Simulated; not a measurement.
# Calculations on C$_{2}$H$_{6}$Si$_{2}$

Part 1: Relaxation

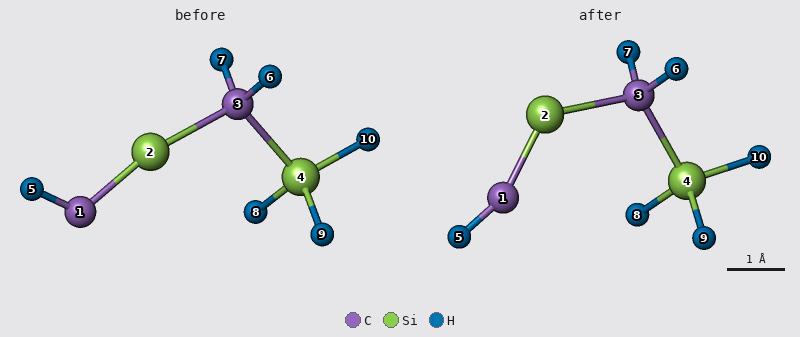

The structure of C$_{2}$H$_{6}$Si$_{2}$ before (left) and after (right) a relaxation, at one scale.

A ball-and-stick model, seen at a tilt.

The run was meant to prepare an end point of a later path (torsion) calculation, from a guessed geometry; whether the relaxed structure still is that end point isn't judged here.

All numbers below come from an electronic-structure code, RHF/def2-SVP. (no spin polarisation; force threshold 0.015 eV/Å; at most 40 steps)

### What changed between the two?

H5 moves most after the best rigid fit: 1.06 Å. By element the largest moves are H 1.06 Å, Si 0.69 Å, C 0.51 Å. Some distances before and after: C1–Si2 1.700 → 1.645 Å, Si4–H10 1.465 → 1.485 Å, Si4–H8 1.464 → 1.480 Å, C3–Si4 1.910 → 1.896 Å. Among the angles between lasting bonds that change: C1–Si2–C3 167.8° → 126.0°, Si2–C1–H5 119.0° → 156.0°, Si2–C3–Si4 110.3° → 115.8°. After 10 accepted moves (11 points after the start) the energy has fallen by 76.0 kJ/mol. Largest force component: 3.3 eV/Å at the start, 0.012 eV/Å at the end. The line search rejected the trial step at point 9 of the run, counted from 0. The run took 14 s on 1 thread of AMD EPYC 9R45 96-Core Processor (Zen 5), with other jobs on the host, peak memory 0.18 GiB.

Part 2: Relaxation

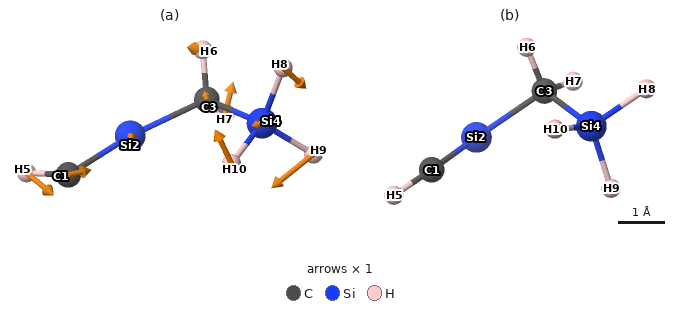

The structure of C₂H₆Si₂ before (left) and after (right) a relaxation, at one scale. The orange arrows give the displacements, at their true length.

The picture is a ball-and-stick view, seen from a free direction.

The run was meant to prepare an end point of a later path (torsion) calculation, from a guessed geometry; whether the relaxed structure still is that end point isn't judged here.

Theory: RHF/def2-SVP.

Input
```yaml
crystal:
  periodic: [false, false, false]
  atoms:
    - { symbol: C, position_ang: [-2.31126, 1.3498, -1.32188] }
    - { symbol: Si, position_ang: [-0.71372, 0.97264, -0.87947] }
    - { symbol: C, position_ang: [0.88307, 0.27644, -0.15712] }
    - { symbol: Si, position_ang: [0.49701, -1.17077, 1.02871] }
    - { symbol: H, position_ang: [-2.4848, 2.14909, -2.03658] }
    - { symbol: H, position_ang: [1.4297, 1.05625, 0.38575] }
    - { symbol: H, position_ang: [1.54338, -0.07548, -0.9582] }
    - { symbol: H, position_ang: [1.03826, -0.82309, 2.3441] }
    - { symbol: H, position_ang: [1.17578, -2.36098, 0.51188] }
    - { symbol: H, position_ang: [-0.94997, -1.387, 1.10182] }
basis:
  gaussian: { orbitals: def2-SVP }
hamiltonian:
  xc: hf
relax:
  f_tol: 0.015
  max_steps: 40
```

Launched with:
```bash
dft run input.yaml --threads 1 --pin off --max-ram 2048MiB --backend cpu --events-out ev --progress --plain --runs-dir out
```

Q: Summarise the run.

A: The atom that moves furthest after the best rigid fit is H9 (1.22 Å). Largest moves by element: H 1.22 Å, Si 0.89 Å, C 0.60 Å. Near-neighbour distances that change, for instance: C1–Si2 1.700 → 1.661 Å, C3–Si4 1.910 → 1.895 Å, Si4–H10 1.465 → 1.480 Å, Si2–C3 1.886 → 1.899 Å. Bond angles that change, for instance: C1–Si2–C3 167.8° → 119.3°, Si2–C1–H5 119.0° → 158.0°, Si2–C3–Si4 110.3° → 115.6°. Among other motions, groups turn about C3–Si4 by about 65°. The energy falls by 20.1 kcal/mol in 23 accepted moves (26 points after the start). Largest force component: 3.2 eV/Å at the start, 0.0069 eV/Å at the end. The line search rejected the trial steps at points 18, 20, 25 of the run, counted from 0. Cost: 31 s on 1 thread of AMD EPYC 9R45 96-Core Processor (Zen 5), on a shared host, peak memory 0.18 GiB.

Part 3: Path

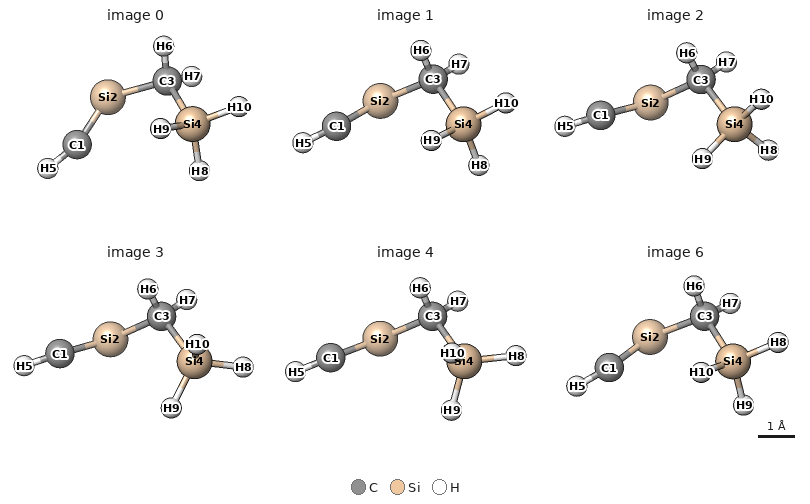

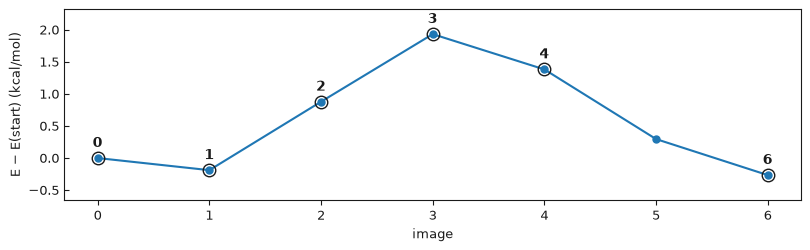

A search for the minimum-energy path of C$_{2}$H$_{6}$Si$_{2}$ by the nudged elastic band. Images are numbered from 0 (start) to 6 (end). A ball-and-stick model, seen at a tilt.

Computed with RHF/def2-SVP.

Input file:
```yaml
crystal:
  periodic: [false, false, false]
  atoms:
    - { symbol: C, position_ang: [-1.863006, 1.181444, -1.150237] }
    - { symbol: Si, position_ang: [-0.228649, 1.367544, -1.175419] }
    - { symbol: C, position_ang: [1.022037, 0.33628, -0.19988] }
    - { symbol: Si, position_ang: [0.29187, -1.029873, 0.893196] }
    - { symbol: H, position_ang: [-2.881719, 1.401208, -1.419041] }
    - { symbol: H, position_ang: [1.610694, 1.027336, 0.410565] }
    - { symbol: H, position_ang: [1.72213, -0.096764, -0.920319] }
    - { symbol: H, position_ang: [-0.454782, -1.999895, 0.061424] }
    - { symbol: H, position_ang: [-0.60785, -0.439729, 1.909307] }
    - { symbol: H, position_ang: [1.389265, -1.74755, 1.590414] }
basis:
  gaussian: { orbitals: def2-SVP }
hamiltonian:
  xc: hf
neb:
  order_check: false
  images: 5
  f_tol: 0.05
  max_iterations: 60
  initial_path: idpp
  final_atoms:
    - { symbol: C, position_ang: [-1.75094428, 1.57263609, -0.76997049] }
    - { symbol: Si, position_ang: [-0.36648833, 1.00624955, -1.49231722] }
    - { symbol: C, position_ang: [0.9540218, 0.15179001, -0.42883818] }
    - { symbol: Si, position_ang: [0.30124736, -1.09917683, 0.83554044] }
    - { symbol: H, position_ang: [-2.70674208, 2.06140169, -0.68941951] }
    - { symbol: H, position_ang: [1.48784762, 0.94248974, 0.1081739] }
    - { symbol: H, position_ang: [1.68146507, -0.32650974, -1.08811691] }
    - { symbol: H, position_ang: [1.43839127, -1.79634334, 1.48737087] }
    - { symbol: H, position_ang: [-0.54698097, -2.11358133, 0.16691309] }
    - { symbol: H, position_ang: [-0.49182745, -0.39895483, 1.87067402] }
```

Command:
```bash
dft run input.yaml --threads 1 --pin off --max-ram 2048MiB --backend cpu --events-out ev --progress --plain --runs-dir out
```

**What happens along the path, and what is the barrier?**

The motion is a rotation about the C3–Si4 bond by about 115°, with a turn of about 45° about Si2–C3. No bond forms or breaks between the ends. Bond angles that change up to the highest image, for instance: C1–Si2–C3 126.0° → 120.5°. Relative to the start the highest point is image 3 at +1.93 kcal/mol and the end lies at −0.27 kcal/mol, but the profile dips to −0.19 kcal/mol at image 1 on the way, so there is an intermediate minimum on the way. The band converged in 11 iterations. The largest component of the band force went from 1.5 to 0.04 eV/Å. The climbing image converged on the top of the path. Its vibrational analysis gives one imaginary mode (144i cm⁻¹), as a transition state must have.

Cost: 68 s on 1 thread of AMD EPYC 9R45 96-Core Processor (Zen 5), with other jobs on the host, peak memory 0.19 GiB.
